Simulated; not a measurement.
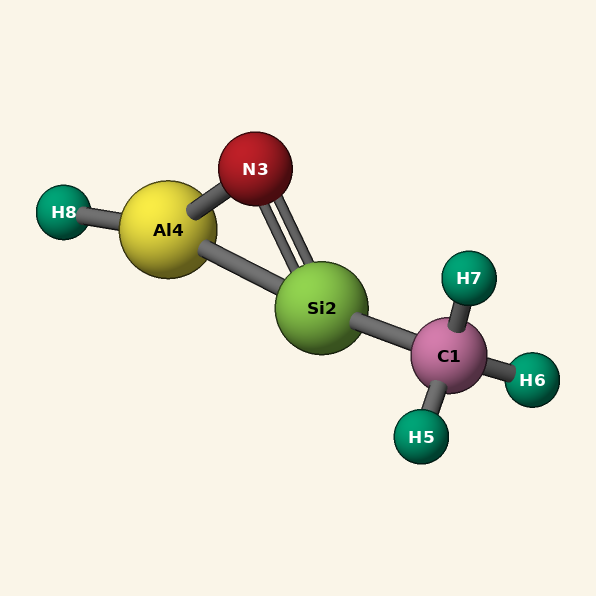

The questions are on Mulliken charges. The computed structure is the end point of a PBE0-D4/def2-TZVP optimisation. No frequency run is at hand to confirm it as a minimum. Level of theory: RKS PBE0-D4/def2-TZVP.

Which atom carries the highest charge (most positive or least negative)?

Answer. Si2 (0.27 e).

And the lowest?

Answer. C1 (−0.46 e).

List the Mulliken charges.

```
atom  value (e)
  C1      −0.46
 Si2       0.27
  N3      −0.36
 Al4       0.15
  H5       0.15
  H6       0.15
  H7       0.16
  H8      −0.05
```

Mulliken values depend strongly on the basis set and can even reverse the polarity of a bond.

Cost: the PBE0-D4/def2-TZVP relaxation behind this (8 atoms in its input) took 20 s of wall time on 2 threads of Intel Xeon 6975P-C. The host was shared with other jobs. The program was a development build.
